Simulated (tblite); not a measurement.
Run report: AlN$_{2}$H$_{9}$, geometry relaxation

The run: geometry relaxation of AlN$_{2}$H$_{9}$ (Al(NH3)2H3). Method and program: GFN2-xTB geometry optimisation, gas phase (tblite 0.8.0).

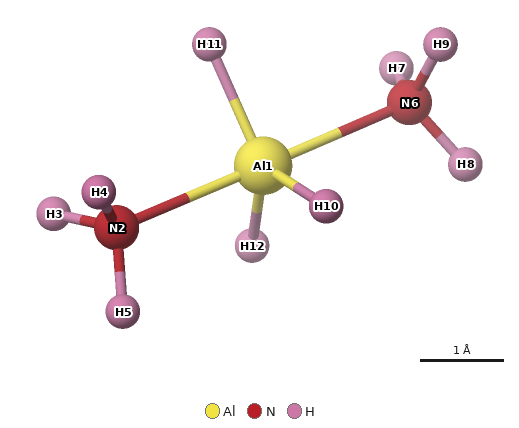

Figure 1. The structure as given in the input (ball-and-stick view, seen at a tilt; atoms are numbered from 1 in the order of the input). Sticks mark near contacts. Bond lengths as drawn: Al–H 1.59 to 1.61 Å, Al–N 2.07 to 2.08 Å and H–N 1.01 to 1.03 Å.

## The input
```
{"job": {"xc": "GFN2-xTB", "basis": "xTB", "kind": "relax"}, "charge": 0, "multiplicity": 1}
Al     0.007900     0.001300    -0.001900
N     -0.007700    -0.010700     2.063600
H     -0.947300     0.009800     2.421700
H      0.502500     0.794400     2.426400
H      0.441300    -0.865100     2.415700
N     -0.003000     0.014900    -2.079600
H     -0.949900     0.022900    -2.430100
H      0.481700    -0.808000    -2.418100
H      0.488700     0.835500    -2.422700
H      1.596200    -0.018700     0.004000
H     -0.786200     1.398200     0.006000
H     -0.823000    -1.375100    -0.011100
```

The first line tells a small driver script what to run in tblite; the rest is the geometry in Å.

Run on 1 CPU thread, shared host.

Command:
```bash
OMP_NUM_THREADS=1 python <driver script> task.json out
```

## The program's output
```
step      E/eV     max force
  0    -313.38634    0.738
  1    -313.39306    0.262
  2    -313.39424    0.096
  3    -313.39492    0.079
  4    -313.39514    0.050
  5    -313.39521    0.027
  6    -313.39525    0.018
  7    -313.39527    0.012
  8    -313.39527    0.007
  9    -313.39528    0.006
 10    -313.39528    0.008
 11    -313.39529    0.013
 12    -313.39530    0.010
 13    -313.39530    0.005
 14    -313.39530    0.005
 15    -313.39531    0.005
 16    -313.39531    0.005
 17    -313.39531    0.003
 18    -313.39531    0.005
 19    -313.39531    0.009
 20    -313.39532    0.010
 21    -313.39532    0.007
 22    -313.39532    0.004
 23    -313.39532    0.005
 24    -313.39533    0.009
 25    -313.39533    0.012
 26    -313.39534    0.012
 27    -313.39535    0.009
 28    -313.39536    0.008
 29    -313.39536    0.005
 30    -313.39536    0.005
 31    -313.39536    0.002
```

## Trajectory as extended XYZ (Å, eV, eV/Å), 12 frames, from step=0 to step=31
```
12
Properties=species:S:1:pos:R:3:forces:R:3 step=0 energy=-313.38634
Al    0.0079    0.0013   -0.0019   -0.2250   0.0120  -0.0280
N    -0.0077   -0.0107    2.0636    0.6360  -0.3040   0.2170
H    -0.9473    0.0098    2.4217   -0.3810   0.0620   0.0880
H     0.5025    0.7944    2.4264   -0.0980  -0.1410  -0.0750
H     0.4413   -0.8651    2.4157   -0.1430   0.3810  -0.1920
N    -0.0030    0.0149   -2.0796    0.2800   0.1080   0.0940
H    -0.9499    0.0229   -2.4301   -0.1550  -0.0220  -0.0790
H     0.4817   -0.8080   -2.4181   -0.0390  -0.0840  -0.0290
H     0.4887    0.8355   -2.4227   -0.0650  -0.0100   0.0270
H     1.5962   -0.0187    0.0040    0.1040  -0.0050  -0.0130
H    -0.7862    1.3982    0.0060    0.0400  -0.0220  -0.0030
H    -0.8230   -1.3751   -0.0111    0.0450   0.0250  -0.0060
12
Properties=species:S:1:pos:R:3:forces:R:3 step=2 energy=-313.39424
Al    0.0028    0.0015   -0.0025   -0.0960   0.0050  -0.0070
N    -0.0008   -0.0146    2.0683   -0.0590   0.0030   0.0610
H    -0.9519    0.0111    2.4219   -0.0200   0.0300  -0.0330
H     0.5012    0.7920    2.4252    0.0120  -0.0130  -0.0040
H     0.4404   -0.8601    2.4129    0.0680  -0.0180  -0.0060
N     0.0007    0.0163   -2.0778    0.0150  -0.0020   0.0110
H    -0.9512    0.0224   -2.4311    0.0440  -0.0140   0.0030
H     0.4808   -0.8099   -2.4188   -0.0360  -0.0280  -0.0090
H     0.4878    0.8363   -2.4226   -0.0120   0.0370   0.0000
H     1.5986   -0.0189    0.0036    0.0440  -0.0040  -0.0130
H    -0.7853    1.3977    0.0059    0.0180  -0.0070   0.0030
H    -0.8219   -1.3746   -0.0112    0.0220   0.0110  -0.0060
12
Properties=species:S:1:pos:R:3:forces:R:3 step=5 energy=-313.39521
Al   -0.0027    0.0018   -0.0027    0.0250   0.0000   0.0090
N    -0.0027   -0.0155    2.0721    0.0010  -0.0040  -0.0020
H    -0.9550    0.0133    2.4203   -0.0120   0.0050   0.0030
H     0.5019    0.7910    2.4250   -0.0010  -0.0050   0.0020
H     0.4448   -0.8603    2.4121    0.0100   0.0070  -0.0020
N     0.0025    0.0164   -2.0771    0.0060   0.0000   0.0000
H    -0.9485    0.0214   -2.4311    0.0050  -0.0030   0.0010
H     0.4782   -0.8119   -2.4195   -0.0070  -0.0050  -0.0040
H     0.4868    0.8386   -2.4223   -0.0020   0.0030   0.0040
H     1.6009   -0.0192    0.0025   -0.0170  -0.0020  -0.0070
H    -0.7843    1.3976    0.0062   -0.0050   0.0100   0.0030
H    -0.8206   -1.3740   -0.0118   -0.0030  -0.0050  -0.0060
12
Properties=species:S:1:pos:R:3:forces:R:3 step=8 energy=-313.39527
Al   -0.0016    0.0019   -0.0020   -0.0040   0.0010   0.0000
N    -0.0031   -0.0157    2.0723   -0.0030   0.0030   0.0000
H    -0.9559    0.0138    2.4203    0.0060  -0.0030   0.0000
H     0.5018    0.7906    2.4252   -0.0030   0.0010   0.0020
H     0.4460   -0.8598    2.4120   -0.0010   0.0020   0.0010
N     0.0031    0.0163   -2.0770   -0.0010  -0.0030   0.0020
H    -0.9479    0.0210   -2.4309    0.0000   0.0000   0.0030
H     0.4775   -0.8125   -2.4199    0.0010  -0.0010  -0.0040
H     0.4866    0.8390   -2.4219    0.0020  -0.0010   0.0020
H     1.5999   -0.0193    0.0018   -0.0010  -0.0010  -0.0040
H    -0.7845    1.3983    0.0065    0.0010   0.0020   0.0030
H    -0.8207   -1.3743   -0.0124    0.0020   0.0000  -0.0050
12
Properties=species:S:1:pos:R:3:forces:R:3 step=11 energy=-313.39529
Al   -0.0017    0.0021   -0.0018   -0.0050   0.0000  -0.0050
N    -0.0033   -0.0154    2.0722    0.0100  -0.0020  -0.0010
H    -0.9556    0.0135    2.4205   -0.0120  -0.0020   0.0040
H     0.5012    0.7907    2.4257    0.0000   0.0070   0.0020
H     0.4462   -0.8593    2.4121    0.0010  -0.0010  -0.0010
N     0.0033    0.0159   -2.0768    0.0040   0.0000  -0.0020
H    -0.9478    0.0209   -2.4303   -0.0010   0.0010   0.0020
H     0.4775   -0.8127   -2.4207   -0.0010   0.0020  -0.0010
H     0.4869    0.8388   -2.4214   -0.0010  -0.0050   0.0030
H     1.5994   -0.0196    0.0008    0.0030   0.0000  -0.0010
H    -0.7843    1.3990    0.0072    0.0020   0.0000   0.0020
H    -0.8205   -1.3744   -0.0134    0.0000   0.0010  -0.0020
12
Properties=species:S:1:pos:R:3:forces:R:3 step=14 energy=-313.39530
Al   -0.0023    0.0022   -0.0021    0.0040  -0.0010  -0.0020
N    -0.0032   -0.0152    2.0723   -0.0020   0.0010   0.0040
H    -0.9558    0.0130    2.4208    0.0010  -0.0020  -0.0010
H     0.5007    0.7913    2.4261   -0.0010   0.0020  -0.0010
H     0.4465   -0.8589    2.4121    0.0020   0.0000  -0.0010
N     0.0035    0.0154   -2.0767   -0.0010  -0.0010   0.0000
H    -0.9478    0.0209   -2.4296   -0.0010   0.0010   0.0000
H     0.4774   -0.8129   -2.4216    0.0000  -0.0010  -0.0010
H     0.4872    0.8383   -2.4207    0.0010   0.0010   0.0010
H     1.5992   -0.0199   -0.0002    0.0010   0.0000   0.0010
H    -0.7840    1.3995    0.0080    0.0000  -0.0010   0.0000
H    -0.8203   -1.3744   -0.0145   -0.0030   0.0010   0.0010
12
Properties=species:S:1:pos:R:3:forces:R:3 step=16 energy=-313.39531
Al   -0.0021    0.0021   -0.0023    0.0020  -0.0010   0.0020
N    -0.0032   -0.0152    2.0725   -0.0030   0.0010   0.0000
H    -0.9559    0.0128    2.4208    0.0040  -0.0020  -0.0010
H     0.5005    0.7917    2.4262   -0.0030  -0.0010   0.0000
H     0.4467   -0.8589    2.4120    0.0010   0.0020   0.0000
N     0.0035    0.0153   -2.0767   -0.0010   0.0000   0.0000
H    -0.9479    0.0210   -2.4294    0.0000   0.0010   0.0000
H     0.4774   -0.8130   -2.4218   -0.0010  -0.0010  -0.0010
H     0.4873    0.8382   -2.4204    0.0010   0.0010   0.0000
H     1.5992   -0.0199   -0.0003    0.0010   0.0000   0.0000
H    -0.7839    1.3995    0.0081    0.0010  -0.0010  -0.0010
H    -0.8205   -1.3744   -0.0146   -0.0020   0.0010   0.0010
12
Properties=species:S:1:pos:R:3:forces:R:3 step=19 energy=-313.39531
Al   -0.0016    0.0020   -0.0024   -0.0040   0.0000   0.0030
N    -0.0034   -0.0150    2.0728    0.0050  -0.0020  -0.0070
H    -0.9560    0.0119    2.4209   -0.0050  -0.0010   0.0020
H     0.4995    0.7923    2.4263   -0.0010   0.0000   0.0010
H     0.4474   -0.8584    2.4119    0.0010   0.0020   0.0010
N     0.0035    0.0149   -2.0768    0.0030   0.0010   0.0000
H    -0.9481    0.0214   -2.4290    0.0010   0.0010  -0.0010
H     0.4771   -0.8132   -2.4226   -0.0030   0.0010  -0.0010
H     0.4877    0.8381   -2.4199   -0.0020  -0.0020   0.0000
H     1.5996   -0.0200   -0.0006    0.0020  -0.0010   0.0010
H    -0.7835    1.3993    0.0082    0.0020  -0.0010  -0.0020
H    -0.8211   -1.3740   -0.0149    0.0010   0.0010   0.0020
12
Properties=species:S:1:pos:R:3:forces:R:3 step=22 energy=-313.39532
Al   -0.0011    0.0015   -0.0021   -0.0010   0.0010  -0.0030
N    -0.0036   -0.0148    2.0725    0.0020  -0.0010   0.0000
H    -0.9562    0.0101    2.4209   -0.0010  -0.0020  -0.0010
H     0.4974    0.7934    2.4266    0.0000   0.0010  -0.0010
H     0.4491   -0.8571    2.4119    0.0020   0.0000   0.0010
N     0.0037    0.0145   -2.0768    0.0000   0.0000   0.0020
H    -0.9481    0.0222   -2.4284    0.0010   0.0010   0.0000
H     0.4761   -0.8136   -2.4242   -0.0010   0.0010  -0.0010
H     0.4881    0.8378   -2.4189    0.0000  -0.0010  -0.0010
H     1.6006   -0.0202   -0.0008   -0.0030  -0.0020   0.0020
H    -0.7824    1.3988    0.0080    0.0000   0.0030  -0.0020
H    -0.8222   -1.3733   -0.0149    0.0020  -0.0010   0.0030
12
Properties=species:S:1:pos:R:3:forces:R:3 step=25 energy=-313.39533
Al   -0.0011    0.0013   -0.0022    0.0030   0.0010   0.0010
N    -0.0035   -0.0148    2.0723   -0.0090   0.0030   0.0070
H    -0.9566    0.0081    2.4206    0.0100  -0.0020  -0.0060
H     0.4955    0.7946    2.4267   -0.0010  -0.0010  -0.0020
H     0.4508   -0.8561    2.4122    0.0010   0.0000   0.0000
N     0.0038    0.0142   -2.0765   -0.0040  -0.0010  -0.0020
H    -0.9480    0.0232   -2.4279   -0.0030   0.0010   0.0020
H     0.4751   -0.8137   -2.4257    0.0030  -0.0030   0.0000
H     0.4884    0.8374   -2.4184    0.0040   0.0040  -0.0010
H     1.6008   -0.0210   -0.0002   -0.0040  -0.0020   0.0010
H    -0.7814    1.3990    0.0073   -0.0010   0.0040  -0.0010
H    -0.8227   -1.3730   -0.0141    0.0010  -0.0030   0.0010
12
Properties=species:S:1:pos:R:3:forces:R:3 step=28 energy=-313.39536
Al   -0.0004    0.0008   -0.0025   -0.0020   0.0000   0.0060
N    -0.0036   -0.0146    2.0724    0.0010   0.0000   0.0000
H    -0.9570    0.0020    2.4194   -0.0010   0.0000   0.0000
H     0.4900    0.7980    2.4269    0.0000   0.0010   0.0000
H     0.4558   -0.8529    2.4129    0.0000   0.0000  -0.0010
N     0.0040    0.0133   -2.0764    0.0000   0.0010  -0.0080
H    -0.9484    0.0262   -2.4261   -0.0040   0.0010   0.0020
H     0.4726   -0.8143   -2.4302    0.0020  -0.0030   0.0030
H     0.4900    0.8366   -2.4164    0.0020   0.0030   0.0010
H     1.6008   -0.0235    0.0008    0.0010  -0.0020  -0.0010
H    -0.7787    1.4002    0.0055    0.0000   0.0000  -0.0010
H    -0.8239   -1.3725   -0.0125    0.0010  -0.0010  -0.0010
12
Properties=species:S:1:pos:R:3:forces:R:3 step=31 energy=-313.39536
Al   -0.0003    0.0007   -0.0021    0.0000  -0.0010  -0.0010
N    -0.0036   -0.0146    2.0725    0.0010   0.0000  -0.0010
H    -0.9571    0.0007    2.4191   -0.0020   0.0000   0.0010
H     0.4887    0.7988    2.4270    0.0000   0.0010   0.0010
H     0.4569   -0.8522    2.4130    0.0000   0.0000   0.0000
N     0.0040    0.0131   -2.0769    0.0000   0.0010   0.0010
H    -0.9488    0.0269   -2.4255    0.0000   0.0010   0.0000
H     0.4721   -0.8147   -2.4310   -0.0010   0.0010   0.0010
H     0.4905    0.8366   -2.4159    0.0000  -0.0010  -0.0010
H     1.6008   -0.0241    0.0010    0.0010  -0.0010   0.0000
H    -0.7781    1.4005    0.0051    0.0000  -0.0010   0.0000
H    -0.8241   -1.3725   -0.0122    0.0010  -0.0010   0.0000
```

## Key numbers

```json
{"quantity": "outcome", "value": "converged"}
{"quantity": "total energy", "value": "−313.3954 eV"}
{"quantity": "peak memory", "value": "0.17 GiB"}
```

Time and hardware: the GFN2-xTB geometry optimisation behind this (12 atoms in its input) took 0.1 s of wall time on one thread of Arm Neoverse V2. The machine was shared with other jobs, which can slow a run.
